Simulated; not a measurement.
Molecular dynamics of WH$_{2}$F$_{4}$ (part 1 of 4)

The run: molecular dynamics of WH$_{2}$F$_{4}$. Method and program: RHF/def2-SVP.

It belongs to a series of runs on one base structure; here: dynamics from the highest image of the converged band. Figures and captions count atoms from 1; the log counts them from 0 in places.

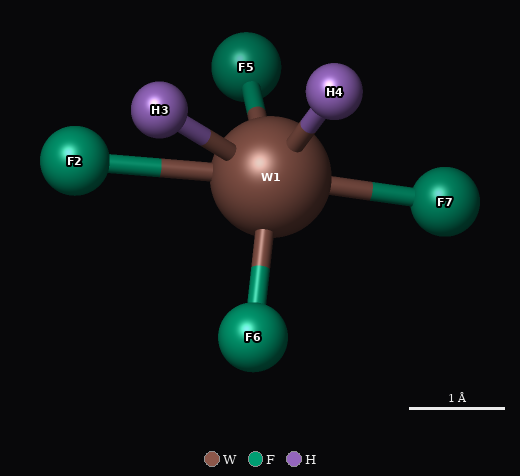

Figure 1. The input geometry (ball-and-stick view, seen at a tilt; atoms are numbered from 1 in the order of the input). Sticks mark near contacts. Bond lengths as drawn: F–W 1.82 to 2.09 Å and H–W 1.65 to 1.71 Å.

**The input**
```yaml
crystal:
  periodic: [false, false, false]
  atoms:
    - { symbol: W, position_ang: [-0.060006, -0.16201, -0.076725] }
    - { symbol: F, position_ang: [0.295015, -0.346359, 1.975209] }
    - { symbol: H, position_ang: [0.846735, 0.492239, 1.214001] }
    - { symbol: H, position_ang: [0.918511, 1.086436, -0.548488] }
    - { symbol: F, position_ang: [-1.640093, 0.605815, 0.412206] }
    - { symbol: F, position_ang: [0.944112, -1.67538, -0.240485] }
    - { symbol: F, position_ang: [-0.494675, -0.130739, -1.926218] }
basis:
  gaussian: { orbitals: def2-SVP }
hamiltonian:
  xc: hf
md:
  timestep: 0.5
  n_steps: 200
  ensemble: nve
  temperature: 100.0
  initial_velocities: maxwell_boltzmann
  seed: 7808
```

Hardware: 1 thread of Arm Neoverse V2, 24 GiB of memory available, shared host.

Launched with:
```bash
dft run input.yaml --threads 1 --pin off --max-ram 2048MiB --backend cpu --events-out ev --progress --plain --runs-dir out
```

**Log**
```
Engine: dft, aarch64-unknown-linux-gnu
Functional definition: HF
  exchange = exact_x
  correlation = 0
1018 factors; integrals over basis functions are off by at most 3.2e-4 eV
mean field evaluation 1: about -12644.7854 eV, gradient 6.2e1 eV
mean field evaluation 2: about -12644.9803 eV, gradient 6.3e1 eV
mean field evaluation 4: about -12652.9627 eV, gradient 3.8e0 eV
mean field evaluation 8: about -12653.1043 eV, gradient 9.3e-1 eV
mean field -12653.11496836 eV, -464.9933984978 hartree, gradient 2.3e-5 eV, S^2 0.000000; 0 other end points of the search recorded, 0 dependent functions left out
the calculation of the forces begins
reference -12653.11496836 eV, -464.9933984978 hartree; 26, 26 occupied and 72, 72 virtual orbitals, 1018 factors
md step     0: t =     0.00 fs  T =   100.0 K  F+E_penalty+E_count = -12653.11496836 eV  E_kin = 0.064630 eV  conserved = -12653.05033836 eV  (50 SCF iters)
these checks for a lower state are left out or cut short: starts, cluster_reference, orbital_swaps, neighbouring_geometries, increment
1018 factors; integrals over basis functions are off by at most 3.1e-4 eV
mean field evaluation 16: about -12652.7868 eV, gradient 3.0e0 eV
mean field -12653.11479375 eV, -464.9933920812 hartree, gradient 1.8e-5 eV, S^2 0.000000; 0 other end points of the search recorded, 0 dependent functions left out
the calculation of the forces begins
reference -12653.11479375 eV, -464.9933920812 hartree; 26, 26 occupied and 72, 72 virtual orbitals, 1018 factors
md step     1: t =     0.50 fs  T =    99.7 K  F+E_penalty+E_count = -12653.11479375 eV  E_kin = 0.064456 eV  conserved = -12653.05033785 eV  (57 SCF iters)
[... from here on the SCF iterations and repeated set-up lines of each step are left out, up to the last step ...]
md step     2: t =     1.00 fs  T =    98.8 K  F+E_penalty+E_count = -12653.11418667 eV  E_kin = 0.063850 eV  conserved = -12653.05033637 eV  (56 SCF iters)
md step     3: t =     1.50 fs  T =    97.2 K  F+E_penalty+E_count = -12653.11316974 eV  E_kin = 0.062836 eV  conserved = -12653.05033409 eV  (57 SCF iters)
md step     4: t =     2.00 fs  T =    95.1 K  F+E_penalty+E_count = -12653.11177837 eV  E_kin = 0.061447 eV  conserved = -12653.05033131 eV  (58 SCF iters)
md step     5: t =     2.50 fs  T =    92.4 K  F+E_penalty+E_count = -12653.11005675 eV  E_kin = 0.059729 eV  conserved = -12653.05032823 eV  (58 SCF iters)
md step     6: t =     3.00 fs  T =    89.3 K  F+E_penalty+E_count = -12653.10805371 eV  E_kin = 0.057729 eV  conserved = -12653.05032513 eV  (58 SCF iters)
md step     7: t =     3.50 fs  T =    85.9 K  F+E_penalty+E_count = -12653.10581842 eV  E_kin = 0.055496 eV  conserved = -12653.05032225 eV  (57 SCF iters)
md step     8: t =     4.00 fs  T =    82.1 K  F+E_penalty+E_count = -12653.10339691 eV  E_kin = 0.053077 eV  conserved = -12653.05031971 eV  (58 SCF iters)
md step     9: t =     4.50 fs  T =    78.2 K  F+E_penalty+E_count = -12653.10082988 eV  E_kin = 0.050512 eV  conserved = -12653.05031756 eV  (58 SCF iters)
md step    10: t =     5.00 fs  T =    74.0 K  F+E_penalty+E_count = -12653.09815223 eV  E_kin = 0.047837 eV  conserved = -12653.05031572 eV  (58 SCF iters)
md step    11: t =     5.50 fs  T =    69.8 K  F+E_penalty+E_count = -12653.09539407 eV  E_kin = 0.045080 eV  conserved = -12653.05031403 eV  (58 SCF iters)
md step    12: t =     6.00 fs  T =    65.4 K  F+E_penalty+E_count = -12653.09258308 eV  E_kin = 0.042271 eV  conserved = -12653.05031232 eV  (58 SCF iters)
md step    13: t =     6.50 fs  T =    61.0 K  F+E_penalty+E_count = -12653.08974755 eV  E_kin = 0.039437 eV  conserved = -12653.05031036 eV  (57 SCF iters)
md step    14: t =     7.00 fs  T =    56.6 K  F+E_penalty+E_count = -12653.08691954 eV  E_kin = 0.036612 eV  conserved = -12653.05030800 eV  (58 SCF iters)
md step    15: t =     7.50 fs  T =    52.3 K  F+E_penalty+E_count = -12653.08413745 eV  E_kin = 0.033832 eV  conserved = -12653.05030514 eV  (57 SCF iters)
md step    16: t =     8.00 fs  T =    48.2 K  F+E_penalty+E_count = -12653.08144750 eV  E_kin = 0.031146 eV  conserved = -12653.05030177 eV  (56 SCF iters)
md step    17: t =     8.50 fs  T =    44.3 K  F+E_penalty+E_count = -12653.07890386 eV  E_kin = 0.028606 eV  conserved = -12653.05029796 eV  (85 SCF iters)
md step    18: t =     9.00 fs  T =    40.7 K  F+E_penalty+E_count = -12653.07656746 eV  E_kin = 0.026274 eV  conserved = -12653.05029388 eV  (56 SCF iters)
md step    19: t =     9.50 fs  T =    37.5 K  F+E_penalty+E_count = -12653.07450369 eV  E_kin = 0.024214 eV  conserved = -12653.05028969 eV  (57 SCF iters)
md step    20: t =    10.00 fs  T =    34.8 K  F+E_penalty+E_count = -12653.07277952 eV  E_kin = 0.022494 eV  conserved = -12653.05028558 eV  (57 SCF iters)
md step    21: t =    10.50 fs  T =    32.8 K  F+E_penalty+E_count = -12653.07146065 eV  E_kin = 0.021179 eV  conserved = -12653.05028168 eV  (57 SCF iters)
md step    22: t =    11.00 fs  T =    31.5 K  F+E_penalty+E_count = -12653.07060947 eV  E_kin = 0.020331 eV  conserved = -12653.05027804 eV  (56 SCF iters)
md step    23: t =    11.50 fs  T =    31.0 K  F+E_penalty+E_count = -12653.07028440 eV  E_kin = 0.020010 eV  conserved = -12653.05027457 eV  (56 SCF iters)
md step    24: t =    12.00 fs  T =    31.4 K  F+E_penalty+E_count = -12653.07054138 eV  E_kin = 0.020270 eV  conserved = -12653.05027102 eV  (56 SCF iters)
md step    25: t =    12.50 fs  T =    32.8 K  F+E_penalty+E_count = -12653.07143774 eV  E_kin = 0.021171 eV  conserved = -12653.05026700 eV  (57 SCF iters)
md step    26: t =    13.00 fs  T =    35.2 K  F+E_penalty+E_count = -12653.07303909 eV  E_kin = 0.022777 eV  conserved = -12653.05026188 eV  (56 SCF iters)
md step    27: t =    13.50 fs  T =    39.0 K  F+E_penalty+E_count = -12653.07542901 eV  E_kin = 0.025174 eV  conserved = -12653.05025489 eV  (56 SCF iters)
md step    28: t =    14.00 fs  T =    44.1 K  F+E_penalty+E_count = -12653.07872182 eV  E_kin = 0.028477 eV  conserved = -12653.05024508 eV  (55 SCF iters)
md step    29: t =    14.50 fs  T =    50.8 K  F+E_penalty+E_count = -12653.08307811 eV  E_kin = 0.032847 eV  conserved = -12653.05023137 eV  (53 SCF iters)
md step    30: t =    15.00 fs  T =    59.6 K  F+E_penalty+E_count = -12653.08872248 eV  E_kin = 0.038510 eV  conserved = -12653.05021251 eV  (53 SCF iters)
md step    31: t =    15.50 fs  T =    70.8 K  F+E_penalty+E_count = -12653.09596335 eV  E_kin = 0.045776 eV  conserved = -12653.05018752 eV  (53 SCF iters)
md step    32: t =    16.00 fs  T =    85.2 K  F+E_penalty+E_count = -12653.10521222 eV  E_kin = 0.055057 eV  conserved = -12653.05015534 eV  (54 SCF iters)
md step    33: t =    16.50 fs  T =   103.5 K  F+E_penalty+E_count = -12653.11700159 eV  E_kin = 0.066886 eV  conserved = -12653.05011545 eV  (53 SCF iters)
md step    34: t =    17.00 fs  T =   126.8 K  F+E_penalty+E_count = -12653.13199652 eV  E_kin = 0.081928 eV  conserved = -12653.05006819 eV  (54 SCF iters)
md step    35: t =    17.50 fs  T =   156.2 K  F+E_penalty+E_count = -12653.15099423 eV  E_kin = 0.100979 eV  conserved = -12653.05001535 eV  (51 SCF iters)
md step    36: t =    18.00 fs  T =   193.3 K  F+E_penalty+E_count = -12653.17490296 eV  E_kin = 0.124942 eV  conserved = -12653.04996085 eV  (52 SCF iters)
md step    37: t =    18.50 fs  T =   239.5 K  F+E_penalty+E_count = -12653.20468997 eV  E_kin = 0.154779 eV  conserved = -12653.04991141 eV  (52 SCF iters)
md step    38: t =    19.00 fs  T =   296.2 K  F+E_penalty+E_count = -12653.24128841 eV  E_kin = 0.191412 eV  conserved = -12653.04987675 eV  (53 SCF iters)
md step    39: t =    19.50 fs  T =   364.5 K  F+E_penalty+E_count = -12653.28545901 eV  E_kin = 0.235590 eV  conserved = -12653.04986898 eV  (52 SCF iters)
md step    40: t =    20.00 fs  T =   445.2 K  F+E_penalty+E_count = -12653.33761415 eV  E_kin = 0.287714 eV  conserved = -12653.04990064 eV  (51 SCF iters)
md step    41: t =    20.50 fs  T =   537.9 K  F+E_penalty+E_count = -12653.39763095 eV  E_kin = 0.347650 eV  conserved = -12653.04998143 eV  (51 SCF iters)
md step    42: t =    21.00 fs  T =   641.5 K  F+E_penalty+E_count = -12653.46469871 eV  E_kin = 0.414584 eV  conserved = -12653.05011432 eV  (51 SCF iters)
md step    43: t =    21.50 fs  T =   753.5 K  F+E_penalty+E_count = -12653.53725536 eV  E_kin = 0.486963 eV  conserved = -12653.05029285 eV  (50 SCF iters)
md step    44: t =    22.00 fs  T =   870.4 K  F+E_penalty+E_count = -12653.61305436 eV  E_kin = 0.562554 eV  conserved = -12653.05050072 eV  (50 SCF iters)
md step    45: t =    22.50 fs  T =   988.2 K  F+E_penalty+E_count = -12653.68937019 eV  E_kin = 0.638655 eV  conserved = -12653.05071516 eV  (50 SCF iters)
md step    46: t =    23.00 fs  T =  1102.3 K  F+E_penalty+E_count = -12653.76330329 eV  E_kin = 0.712391 eV  conserved = -12653.05091211 eV  (50 SCF iters)
md step    47: t =    23.50 fs  T =  1208.5 K  F+E_penalty+E_count = -12653.83211396 eV  E_kin = 0.781042 eV  conserved = -12653.05107227 eV  (50 SCF iters)
md step    48: t =    24.00 fs  T =  1303.3 K  F+E_penalty+E_count = -12653.89350557 eV  E_kin = 0.842322 eV  conserved = -12653.05118335 eV  (49 SCF iters)
md step    49: t =    24.50 fs  T =  1384.1 K  F+E_penalty+E_count = -12653.94580892 eV  E_kin = 0.894567 eV  conserved = -12653.05124237 eV  (78 SCF iters)
md step    50: t =    25.00 fs  T =  1449.5 K  F+E_penalty+E_count = -12653.98804842 eV  E_kin = 0.936795 eV  conserved = -12653.05125297 eV  (52 SCF iters)
md step    51: t =    25.50 fs  T =  1498.8 K  F+E_penalty+E_count = -12654.01991383 eV  E_kin = 0.968691 eV  conserved = -12653.05122264 eV  (52 SCF iters)
md step    52: t =    26.00 fs  T =  1532.6 K  F+E_penalty+E_count = -12654.04167242 eV  E_kin = 0.990512 eV  conserved = -12653.05116051 eV  (52 SCF iters)
md step    53: t =    26.50 fs  T =  1551.9 K  F+E_penalty+E_count = -12654.05405524 eV  E_kin = 1.002980 eV  conserved = -12653.05107519 eV  (52 SCF iters)
md step    54: t =    27.00 fs  T =  1558.4 K  F+E_penalty+E_count = -12654.05814318 eV  E_kin = 1.007169 eV  conserved = -12653.05097431 eV  (52 SCF iters)
md step    55: t =    27.50 fs  T =  1554.1 K  F+E_penalty+E_count = -12654.05526366 eV  E_kin = 1.004399 eV  conserved = -12653.05086419 eV  (54 SCF iters)
md step    56: t =    28.00 fs  T =  1541.3 K  F+E_penalty+E_count = -12654.04690281 eV  E_kin = 0.996153 eV  conserved = -12653.05074945 eV  (55 SCF iters)
md step    57: t =    28.50 fs  T =  1522.5 K  F+E_penalty+E_count = -12654.03463422 eV  E_kin = 0.984000 eV  conserved = -12653.05063429 eV  (55 SCF iters)
md step    58: t =    29.00 fs  T =  1500.1 K  F+E_penalty+E_count = -12654.02005784 eV  E_kin = 0.969537 eV  conserved = -12653.05052092 eV  (55 SCF iters)
md step    59: t =    29.50 fs  T =  1476.6 K  F+E_penalty+E_count = -12654.00475179 eV  E_kin = 0.954339 eV  conserved = -12653.05041248 eV  (55 SCF iters)
md step    60: t =    30.00 fs  T =  1454.3 K  F+E_penalty+E_count = -12653.99022272 eV  E_kin = 0.939911 eV  conserved = -12653.05031202 eV  (58 SCF iters)
md step    61: t =    30.50 fs  T =  1435.3 K  F+E_penalty+E_count = -12653.97785118 eV  E_kin = 0.927627 eV  conserved = -12653.05022433 eV  (58 SCF iters)
md step    62: t =    31.00 fs  T =  1421.4 K  F+E_penalty+E_count = -12653.96881535 eV  E_kin = 0.918658 eV  conserved = -12653.05015779 eV  (58 SCF iters)
md step    63: t =    31.50 fs  T =  1414.0 K  F+E_penalty+E_count = -12653.96397234 eV  E_kin = 0.913847 eV  conserved = -12653.05012491 eV  (58 SCF iters)
md step    64: t =    32.00 fs  T =  1413.5 K  F+E_penalty+E_count = -12653.96367970 eV  E_kin = 0.913535 eV  conserved = -12653.05014436 eV  (60 SCF iters)
md step    65: t =    32.50 fs  T =  1419.3 K  F+E_penalty+E_count = -12653.96754361 eV  E_kin = 0.917304 eV  conserved = -12653.05023951 eV  (60 SCF iters)
md step    66: t =    33.00 fs  T =  1429.2 K  F+E_penalty+E_count = -12653.97412672 eV  E_kin = 0.923697 eV  conserved = -12653.05042966 eV  (61 SCF iters)
md step    67: t =    33.50 fs  T =  1439.0 K  F+E_penalty+E_count = -12653.98075752 eV  E_kin = 0.930050 eV  conserved = -12653.05070714 eV  (73 SCF iters)
md step    68: t =    34.00 fs  T =  1443.3 K  F+E_penalty+E_count = -12653.98377944 eV  E_kin = 0.932780 eV  conserved = -12653.05099945 eV  (71 SCF iters)
md step    69: t =    34.50 fs  T =  1436.8 K  F+E_penalty+E_count = -12653.97976173 eV  E_kin = 0.928622 eV  conserved = -12653.05113948 eV  (72 SCF iters)
md step    70: t =    35.00 fs  T =  1418.9 K  F+E_penalty+E_count = -12653.96797791 eV  E_kin = 0.917058 eV  conserved = -12653.05092030 eV  (75 SCF iters)
md step    71: t =    35.50 fs  T =  1397.0 K  F+E_penalty+E_count = -12653.95316985 eV  E_kin = 0.902869 eV  conserved = -12653.05030061 eV  (75 SCF iters)
md step    72: t =    36.00 fs  T =  1386.2 K  F+E_penalty+E_count = -12653.94553475 eV  E_kin = 0.895894 eV  conserved = -12653.04964035 eV  (75 SCF iters)
md step    73: t =    36.50 fs  T =  1401.0 K  F+E_penalty+E_count = -12653.95501685 eV  E_kin = 0.905472 eV  conserved = -12653.04954466 eV  (76 SCF iters)
md step    74: t =    37.00 fs  T =  1442.9 K  F+E_penalty+E_count = -12653.98276304 eV  E_kin = 0.932562 eV  conserved = -12653.05020075 eV  (76 SCF iters)
md step    75: t =    37.50 fs  T =  1497.0 K  F+E_penalty+E_count = -12654.01865444 eV  E_kin = 0.967541 eV  conserved = -12653.05111307 eV  (108 SCF iters)
md step    76: t =    38.00 fs  T =  1542.5 K  F+E_penalty+E_count = -12654.04851761 eV  E_kin = 0.996886 eV  conserved = -12653.05163180 eV  (67 SCF iters)
md step    77: t =    38.50 fs  T =  1566.2 K  F+E_penalty+E_count = -12654.06374743 eV  E_kin = 1.012219 eV  conserved = -12653.05152813 eV  (80 SCF iters)
md step    78: t =    39.00 fs  T =  1569.2 K  F+E_penalty+E_count = -12654.06516566 eV  E_kin = 1.014182 eV  conserved = -12653.05098379 eV  (81 SCF iters)
md step    79: t =    39.50 fs  T =  1563.3 K  F+E_penalty+E_count = -12654.06067050 eV  E_kin = 1.010363 eV  conserved = -12653.05030712 eV  (81 SCF iters)
md step    80: t =    40.00 fs  T =  1564.0 K  F+E_penalty+E_count = -12654.06058045 eV  E_kin = 1.010827 eV  conserved = -12653.04975363 eV  (81 SCF iters)
md step    81: t =    40.50 fs  T =  1584.4 K  F+E_penalty+E_count = -12654.07351280 eV  E_kin = 1.024014 eV  conserved = -12653.04949867 eV  (81 SCF iters)
md step    82: t =    41.00 fs  T =  1630.5 K  F+E_penalty+E_count = -12654.10346679 eV  E_kin = 1.053801 eV  conserved = -12653.04966563 eV  (82 SCF iters)
md step    83: t =    41.50 fs  T =  1698.3 K  F+E_penalty+E_count = -12654.14789800 eV  E_kin = 1.097583 eV  conserved = -12653.05031454 eV  (76 SCF iters)
md step    84: t =    42.00 fs  T =  1772.7 K  F+E_penalty+E_count = -12654.19705710 eV  E_kin = 1.145712 eV  conserved = -12653.05134464 eV  (79 SCF iters)
md step    85: t =    42.50 fs  T =  1831.7 K  F+E_penalty+E_count = -12654.23611489 eV  E_kin = 1.183801 eV  conserved = -12653.05231393 eV  (79 SCF iters)
md step    86: t =    43.00 fs  T =  1856.8 K  F+E_penalty+E_count = -12654.25246309 eV  E_kin = 1.200054 eV  conserved = -12653.05240870 eV  (78 SCF iters)
md step    87: t =    43.50 fs  T =  1851.5 K  F+E_penalty+E_count = -12654.24769285 eV  E_kin = 1.196617 eV  conserved = -12653.05107613 eV  (78 SCF iters)
md step    88: t =    44.00 fs  T =  1848.5 K  F+E_penalty+E_count = -12654.24395687 eV  E_kin = 1.194696 eV  conserved = -12653.04926072 eV  (81 SCF iters)
md step    89: t =    44.50 fs  T =  1886.9 K  F+E_penalty+E_count = -12654.26852498 eV  E_kin = 1.219471 eV  conserved = -12653.04905366 eV  (81 SCF iters)
md step    90: t =    45.00 fs  T =  1970.6 K  F+E_penalty+E_count = -12654.32441128 eV  E_kin = 1.273594 eV  conserved = -12653.05081733 eV  (81 SCF iters)
md step    91: t =    45.50 fs  T =  2062.6 K  F+E_penalty+E_count = -12654.38562352 eV  E_kin = 1.333055 eV  conserved = -12653.05256869 eV  (80 SCF iters)
md step    92: t =    46.00 fs  T =  2122.8 K  F+E_penalty+E_count = -12654.42480636 eV  E_kin = 1.371955 eV  conserved = -12653.05285119 eV  (80 SCF iters)
md step    93: t =    46.50 fs  T =  2140.8 K  F+E_penalty+E_count = -12654.43551939 eV  E_kin = 1.383585 eV  conserved = -12653.05193419 eV  (78 SCF iters)
md step    94: t =    47.00 fs  T =  2134.5 K  F+E_penalty+E_count = -12654.43020590 eV  E_kin = 1.379495 eV  conserved = -12653.05071084 eV  (74 SCF iters)
md step    95: t =    47.50 fs  T =  2131.2 K  F+E_penalty+E_count = -12654.42722912 eV  E_kin = 1.377412 eV  conserved = -12653.04981727 eV  (76 SCF iters)
md step    96: t =    48.00 fs  T =  2152.3 K  F+E_penalty+E_count = -12654.44053419 eV  E_kin = 1.391005 eV  conserved = -12653.04952935 eV  (75 SCF iters)
md step    97: t =    48.50 fs  T =  2204.5 K  F+E_penalty+E_count = -12654.47469363 eV  E_kin = 1.424779 eV  conserved = -12653.04991469 eV  (71 SCF iters)
md step    98: t =    49.00 fs  T =  2278.7 K  F+E_penalty+E_count = -12654.52362934 eV  E_kin = 1.472739 eV  conserved = -12653.05089073 eV  (73 SCF iters)
md step    99: t =    49.50 fs  T =  2352.0 K  F+E_penalty+E_count = -12654.57227542 eV  E_kin = 1.520120 eV  conserved = -12653.05215496 eV  (59 SCF iters)
md step   100: t =    50.00 fs  T =  2397.5 K  F+E_penalty+E_count = -12654.60240681 eV  E_kin = 1.549522 eV  conserved = -12653.05288441 eV  (72 SCF iters)
md step   101: t =    50.50 fs  T =  2402.2 K  F+E_penalty+E_count = -12654.60473160 eV  E_kin = 1.552524 eV  conserved = -12653.05220763 eV  (73 SCF iters)
md step   102: t =    51.00 fs  T =  2384.7 K  F+E_penalty+E_count = -12654.59141827 eV  E_kin = 1.541217 eV  conserved = -12653.05020112 eV  (74 SCF iters)
md step   103: t =    51.50 fs  T =  2389.1 K  F+E_penalty+E_count = -12654.59288848 eV  E_kin = 1.544091 eV  conserved = -12653.04879766 eV  (75 SCF iters)
md step   104: t =    52.00 fs  T =  2444.3 K  F+E_penalty+E_count = -12654.62946573 eV  E_kin = 1.579739 eV  conserved = -12653.04972651 eV  (116 SCF iters)
md step   105: t =    52.50 fs  T =  2531.5 K  F+E_penalty+E_count = -12654.68790048 eV  E_kin = 1.636088 eV  conserved = -12653.05181231 eV  (76 SCF iters)
md step   106: t =    53.00 fs  T =  2605.8 K  F+E_penalty+E_count = -12654.73702387 eV  E_kin = 1.684142 eV  conserved = -12653.05288152 eV  (79 SCF iters)
md step   107: t =    53.50 fs  T =  2640.6 K  F+E_penalty+E_count = -12654.75903910 eV  E_kin = 1.706621 eV  conserved = -12653.05241764 eV  (78 SCF iters)
```
